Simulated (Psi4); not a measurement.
# Run report: TaF5, geometry relaxation (part 1 of 4)

TaF5, SMILES F[Ta](F)(F)(F)F, computed with PBE0/def2-SVPD, RKS (Psi4 1.11).

The run did not end well. The geometry comes from this level: PBE0-D4/def2-TZVP.

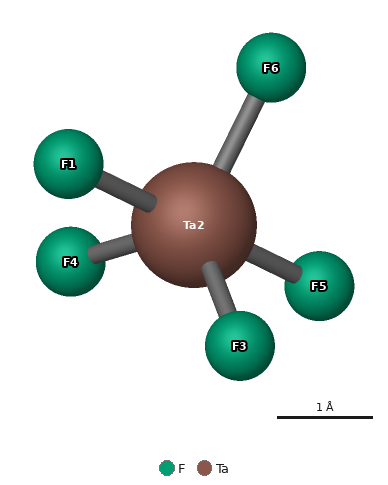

Fig. 1: The structure as given in the input (ball-and-stick view, seen at a tilt; atoms are numbered from 1 in the order of the input). Sticks mark near contacts.

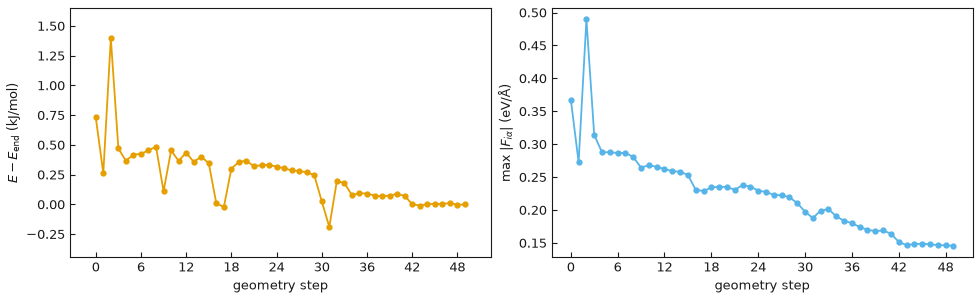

Fig. 2: Progress of the relaxation, step by step (steps are counted from 0).

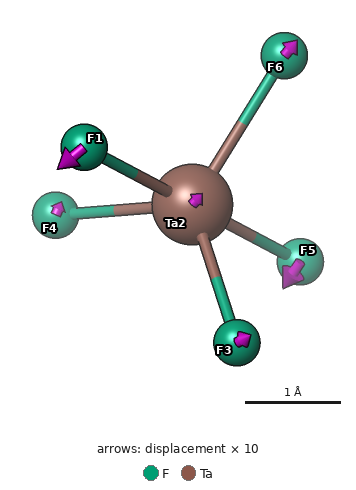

Fig. 3: The starting structure with the displacements as pink arrows, magnified 10 times (ball-and-stick view, seen at a tilt). The two geometries are laid on each other by the best rigid fit. The relaxation stopped without meeting its thresholds, so the last structure isn't shown to be converged. The energy falls by 0.73 kJ/mol in 49 geometry steps. Largest force component: 0.37 eV/Å at the start, 0.15 eV/Å at the end. The largest moves after the best rigid fit, 0.038 Å, are those of F1 and F5. By element the largest moves are F 0.038 Å, Ta 0.017 Å. Among the contacts that change: F1–Ta2 1.876 → 1.885 Å, Ta2–F3 1.846 → 1.853 Å. Among the angles that change: F1–Ta2–F5 180.0° → 176.7°. (Atoms are counted from 1 in the order of the input.)

The input that produced these results follows, with the program's output.

## Input file (f5ta.dat)
```
memory 1600 MB

molecule m {
  F     -1.030170    -1.289830     0.890600
  Ta     0.000080    -0.000050     0.000020
  F      1.542230    -0.861760     0.535750
  F     -0.806180    -0.458120    -1.596180
  F      1.030090     1.290020    -0.890420
  F     -0.736030     1.319740     1.060250
  symmetry c1
}

set basis def2-SVPD

opt("pbe0")
print_variables()
```

Run as:
```bash
psi4 f5ta.dat f5ta.out -n 1
```

## The program's output
```
Psi4 1.11 release

gradient() will perform analytic gradient computation.

   => Loading Basis Set <=

    Name: DEF2-SVPD
    Role: ORBITAL
    Keyword: BASIS

    !!!  WARNING: ECP capability is in beta. Please check occupations closely.  !!!

         ---------------------------------------------------------
                                   SCF
                              RKS Reference
                        1 Threads,   1525 MiB Core
         ---------------------------------------------------------

  ==> Geometry <==

    Molecular point group: c1
    Full point group: C1

    Geometry (in Angstrom), charge = 0, multiplicity = 1:

       Center              X                  Y                   Z               Mass
    ------------   -----------------  -----------------  -----------------  -----------------
         F           -1.030218329111    -1.289800654928     0.890586884976    18.998403162730
         TA           0.000031670889    -0.000020654928     0.000006884976   180.947995800000
         F            1.542181670889    -0.861730654928     0.535736884976    18.998403162730
         F           -0.806228329111    -0.458090654928    -1.596193115024    18.998403162730
         F            1.030041670889     1.290049345072    -0.890433115024    18.998403162730
         F           -0.736078329111     1.319769345072     1.060236884976    18.998403162730

  Running in c1 symmetry.

  Rotational constants: A =      0.08679  B =      0.07305  C =      0.07304 [cm^-1]
  Rotational constants: A =   2602.00857  B =   2189.90220  C =   2189.67132 [MHz]
  Nuclear repulsion =  316.003001731711834

  Charge       = 0
  Multiplicity = 1
  Electrons    = 58
  Nalpha       = 29
  Nbeta        = 29

  ==> Algorithm <==

  SCF Algorithm Type is DF.
  DIIS enabled.
  MOM disabled.
  Fractional occupation disabled.
  Guess Type is SAD.
  Energy threshold   = 1.00e-08
  Density threshold  = 1.00e-08
  Integral threshold = 1.00e-12

  ==> Primary Basis <==

  Basis Set: DEF2-SVPD
    Blend: DEF2-SVPD
    Number of shells: 58
    Number of basis functions: 150
    Number of Cartesian functions: 165
    Spherical Harmonics?: true
    Max angular momentum: 3

  Core potential: DEF2-SVPD
    Number of shells: 4
    Number of ECP primitives: 10
    Number of ECP core electrons: 60
    Max angular momentum: 3

  ==> DFT Potential <==

   => LibXC <=

    Version 7.1.2

   => Composite Functional: PBE0 <=

    PBE0 Hyb-GGA Exchange-Correlation Functional

    Deriv               =              1
    GGA                 =           TRUE
    Meta                =          FALSE

    Exchange Hybrid     =           TRUE
    MP2 Hybrid          =          FALSE

   => Exchange Functionals <=

    0.7500   Perdew, Burke & Ernzerhof

   => Exact (HF) Exchange <=

    0.2500               HF

   => Correlation Functionals <=

    1.0000   Perdew, Burke & Ernzerhof

   => LibXC Density Thresholds  <==

    XC_HYB_GGA_XC_PBEH:  1.00E-15

   => Molecular Quadrature <=

    Radial Scheme          =       TREUTLER
    Pruning Scheme         =           NONE
    Nuclear Scheme         =       TREUTLER

    Blocking Scheme        =         OCTREE
    BS radius alpha        =              1
    Pruning alpha          =              1
    Radial Points          =             75
    Spherical Points       =            302
    Total Points           =         131078
    Total Blocks           =           1058
    Max Points             =            256
    Max Functions          =            146
    Weights Tolerance      =       1.00E-15

   => Loading Basis Set <=

    Name: (DEF2-SVPD AUX)
    Role: JKFIT
    Keyword: DF_BASIS_SCF

  ==> Integral Setup <==

  DFHelper Memory: AOs need 0.110 GiB; user supplied 0.666 GiB.
  SCF_SUBTYPE=INCORE selected. In-core MEM_DF algorithm will be used.
  Using in-core AOs.

  ==> MemDFJK: Density-Fitted J/K Matrices <==

    J tasked:                   Yes
    K tasked:                   Yes
    wK tasked:                   No
    Memory [MiB]:               682
    Algorithm:                 Core
    Schwarz Cutoff:           1E-12
    Mask sparsity (%):       1.8133
    Fitting Condition:        1E-10

   => Auxiliary Basis Set <=

  Basis Set: (DEF2-SVPD AUX)
    Blend: DEF2-UNIVERSAL-JKFIT
    Number of shells: 170
    Number of basis functions: 612
    Number of Cartesian functions: 806
    Spherical Harmonics?: true
    Max angular momentum: 6

  Cached 100.0% of DFT collocation blocks in 0.451 [GiB].

  Minimum eigenvalue in the overlap matrix is 1.1335221539E-03.
  Reciprocal condition number of the overlap matrix is 1.5412274601E-04.
    Using symmetric orthogonalization.

  ==> Pre-Iterations <==

  SCF Guess: Superposition of Atomic Densities via on-the-fly atomic UHF (no occupation information).

   -------------------------
    Irrep   Nso     Nmo
   -------------------------
     A        150     150
   -------------------------
    Total     150     150
   -------------------------

  ==> Iterations <==

                           Total Energy        Delta E     RMS |[F,P]|

   @DF-RKS iter SAD:  -554.46138563335182   -5.54461e+02   0.00000e+00
   @DF-RKS iter   1:  -555.25007504075597   -7.88689e-01   7.55876e-03 ADIIS/DIIS
   @DF-RKS iter   2:  -552.60352479342600    2.64655e+00   2.01642e-02 ADIIS/DIIS
   @DF-RKS iter   3:  -555.71261051805652   -3.10909e+00   1.68570e-03 ADIIS/DIIS
   @DF-RKS iter   4:  -555.72904928515936   -1.64388e-02   5.85147e-04 ADIIS/DIIS
   @DF-RKS iter   5:  -555.73129700353877   -2.24772e-03   2.68963e-04 ADIIS/DIIS
   @DF-RKS iter   6:  -555.73188144283654   -5.84439e-04   2.39484e-05 DIIS
   @DF-RKS iter   7:  -555.73188598320507   -4.54037e-06   4.79417e-06 DIIS
   @DF-RKS iter   8:  -555.73188603274571   -4.95406e-08   4.38155e-06 DIIS
   @DF-RKS iter   9:  -555.73188618257120   -1.49825e-07   4.21819e-07 DIIS
   @DF-RKS iter  10:  -555.73188618424660   -1.67540e-09   6.96035e-08 DIIS
   @DF-RKS iter  11:  -555.73188618427025   -2.36469e-11   4.34456e-08 DIIS
   @DF-RKS iter  12:  -555.73188618428594   -1.56888e-11   5.03975e-09 DIIS
  Energy and wave function converged.

  ==> Post-Iterations <==

   Electrons on quadrature grid:
      Ntotal   =   57.9998493109 ; deviation = -1.507e-04

    Orbital Energies [Eh]
    ---------------------

    Doubly Occupied:

       1A    -24.831106     2A    -24.831091     3A    -24.831074
       4A    -24.800485     5A    -24.800469     6A     -2.922077
       7A     -1.669385     8A     -1.669381     9A     -1.663720
      10A     -1.240198    11A     -1.214105    12A     -1.209801
      13A     -1.209785    14A     -1.171334    15A     -0.568911
      16A     -0.557329    17A     -0.557321    18A     -0.546310
      19A     -0.546301    20A     -0.541903    21A     -0.496719
      22A     -0.496412    23A     -0.495396    24A     -0.495376
      25A     -0.467400    26A     -0.467398    27A     -0.462495
      28A     -0.456521    29A     -0.456507

    Virtual:

      30A     -0.102016    31A     -0.102006    32A     -0.057548
      33A     -0.057503    34A     -0.026709    35A      0.040305
      36A      0.040870    37A      0.049804    38A      0.058687
      39A      0.122681    40A      0.135184    41A      0.143383
      42A      0.146778    43A      0.148412    44A      0.149302
      45A      0.196942    46A      0.197284    47A      0.200793
      48A      0.232407    49A      0.238191    50A      0.242694
      51A      0.249042    52A      0.256034    53A      0.256066
      54A      0.267027    55A      0.271407    56A      0.276611
      57A      0.328415    58A      0.331638    59A      0.331687
      60A      0.336897    61A      0.378745    62A      0.384621
      63A      0.409989    64A      0.458292    65A      0.466680
      66A      0.475546    67A      0.516836    68A      0.532847
      69A      0.534792    70A      0.569691    71A      0.621297
      72A      0.623883    73A      0.657287    74A      0.659333
      75A      0.679215    76A      0.714463    77A      0.735374
      78A      0.735719    79A      0.759291    80A      0.760068
      81A      0.793885    82A      0.808118    83A      0.809813
      84A      0.813526    85A      0.848179    86A      0.874381
      87A      0.874707    88A      0.902381    89A      0.908822
      90A      0.920371    91A      0.950157    92A      0.950960
      93A      1.014740    94A      1.015114    95A      1.120732
      96A      1.140636    97A      1.140783    98A      1.191278
      99A      1.265654   100A      1.425069   101A      1.435362
     102A      1.436524   103A      1.494601   104A      1.494659
     105A      1.527866   106A      1.535720   107A      1.549252
     108A      1.549330   109A      1.585560   110A      1.586001
     111A      1.586856   112A      1.721247   113A      1.726749
     114A      1.774909   115A      1.802365   116A      1.820525
     117A      1.896168   118A      1.919247   119A      1.919854
     120A      2.362123   121A      2.426207   122A      2.426912
     123A      2.807785   124A      3.270727   125A      3.291337
     126A      3.291471   127A      3.311511   128A      3.311558
     129A      3.326847   130A      3.327068   131A      3.344799
     132A      3.344929   133A      3.359080   134A      3.359876
     135A      3.365504   136A      3.381329   137A      3.381614
     138A      3.409225   139A      3.412651   140A      3.423985
     141A      3.427675   142A      3.427710   143A      3.428374
     144A      3.428999   145A      3.531775   146A      3.531930
     147A      3.624362   148A      4.513901   149A     70.896938
     150A    643.699560

    Final Occupation by Irrep:
              A
    DOCC [    29 ]
    NA   [    29 ]
    NB   [    29 ]

  @DF-RKS Final Energy:  -555.73188618428594

   => Energetics <=

    Nuclear Repulsion Energy =            316.0030017317118336
    One-Electron Energy =               -1420.5072319732457800
    Two-Electron Energy =                 593.2393535514830774
    DFT Exchange-Correlation Energy =     -44.4670094942350289
    Empirical Dispersion Energy =           0.0000000000000000
    VV10 Nonlocal Energy =                  0.0000000000000000
    Total Energy =                       -555.7318861842860542

Computation Completed

Properties will be evaluated at   0.000000,   0.000000,   0.000000 [a0]

Properties computed using the SCF density matrix

 Multipole Moments:

 ------------------------------------------------------------------------------------
     Multipole            Electronic (a.u.)      Nuclear  (a.u.)        Total (a.u.)
 ------------------------------------------------------------------------------------

 L = 1.  Multiply by 2.5417464519 to convert [e a0] to [Debye]
 Dipole X            :          0.0044613           -0.0043522            0.0001091
 Dipole Y            :         -0.0031594            0.0028384           -0.0003210
 Dipole Z            :          0.0006142           -0.0009461           -0.0003319
 Magnitude           :                                                    0.0004745

 ------------------------------------------------------------------------------------

	total time  =          6 seconds =       0.10 minutes

         ------------------------------------------------------------
                                   SCF GRAD
         ------------------------------------------------------------

  ==> Geometry <==

    Molecular point group: c1
    Full point group: C1

    Geometry (in Angstrom), charge = 0, multiplicity = 1:

       Center              X                  Y                   Z               Mass
    ------------   -----------------  -----------------  -----------------  -----------------
         F           -1.030218329111    -1.289800654928     0.890586884976    18.998403162730
         TA           0.000031670889    -0.000020654928     0.000006884976   180.947995800000
         F            1.542181670889    -0.861730654928     0.535736884976    18.998403162730
         F           -0.806228329111    -0.458090654928    -1.596193115024    18.998403162730
         F            1.030041670889     1.290049345072    -0.890433115024    18.998403162730
         F           -0.736078329111     1.319769345072     1.060236884976    18.998403162730

  Nuclear repulsion =  316.003001731711834

  ==> Basis Set <==

  Basis Set: DEF2-SVPD
    Blend: DEF2-SVPD
    Number of shells: 58
    Number of basis functions: 150
    Number of Cartesian functions: 165
    Spherical Harmonics?: true
    Max angular momentum: 3

  Core potential: DEF2-SVPD
    Number of shells: 4
    Number of ECP primitives: 10
    Number of ECP core electrons: 60
    Max angular momentum: 3

  ==> DFJKGrad: Density-Fitted SCF Gradients <==

    Gradient:                    1
    J tasked:                  Yes
    K tasked:                  Yes
    wK tasked:                  No
    Integrals threads:           1
    Memory [MiB]:             1144
    Schwarz Cutoff:          1E-12
    Fitting Condition:       1E-10

   => Auxiliary Basis Set <=

  Basis Set: (DEF2-SVPD AUX)
    Blend: DEF2-UNIVERSAL-JKFIT
    Number of shells: 170
    Number of basis functions: 612
    Number of Cartesian functions: 806
    Spherical Harmonics?: true
    Max angular momentum: 6

   => Molecular Quadrature <=

    Radial Scheme          =       TREUTLER
    Pruning Scheme         =           NONE
    Nuclear Scheme         =       TREUTLER

    Blocking Scheme        =         OCTREE
    BS radius alpha        =              1
    Pruning alpha          =              1
    Radial Points          =             75
    Spherical Points       =            302
    Total Points           =         131078
    Total Blocks           =           1058
    Max Points             =            256
    Max Functions          =            146
    Weights Tolerance      =       1.00E-15

  -Total Gradient:
     Atom            X                  Y                   Z
    ------   -----------------  -----------------  -----------------
       1        0.005009351942     0.006286778069    -0.004327216837
       2       -0.000163675114     0.000092347431    -0.000011048636
       3       -0.006757979051     0.003783374123    -0.002337262519
       4        0.003648299736     0.002025713636     0.007154440314
       5       -0.005006964636    -0.006255550531     0.004330611367
       6        0.003162146069    -0.005929513282    -0.004930808373

	total time  =          3 seconds =       0.05 minutes

    			-----------------------------------------

    			 OPTKING 3.0: for geometry optimizations

    			        with contributions from

    			-----------------------------------------

	                            ===> Fragment 1 <==

	 Z (Atomic Numbers)          Masses                          Geom
	       9.000000            18.998403         -1.94683049 -2.43736999  1.68296530
	      73.000000            180.947996         0.00005985 -0.00003903  0.00001301
	       9.000000            18.998403          2.91430099 -1.62843493  1.01239599
	       9.000000            18.998403         -1.52355074 -0.86566588 -3.01636783
	       9.000000            18.998403          1.94649666  2.43783995 -1.68267472
	       9.000000            18.998403         -1.39098645  2.49400261  2.00355734

	 - Coordinate -           - BOHR/RAD -       - ANG/DEG -
	 R(1,2)           =         3.544474           1.875655
	 R(2,3)           =         3.488466           1.846017
	 R(2,4)           =         3.488446           1.846006
	 R(2,5)           =         3.544476           1.875656
	 R(2,6)           =         3.488473           1.846020
	 B(1,2,3)         =         1.570875          90.004522
	 B(1,2,4)         =         1.570821          90.001405
	 L(1,2,5)         =         3.141379         179.987732
	 l(1,2,5)         =         3.141593         180.000000
	 B(1,2,6)         =         1.570693          89.994072
[... cut ...]
```

The Psi4 run behind this (6 atoms in its input) lasted 5.5 min of wall time on one thread of Intel Xeon 6975P-C (Granite Rapids). The host was shared with other jobs, which can slow a run.
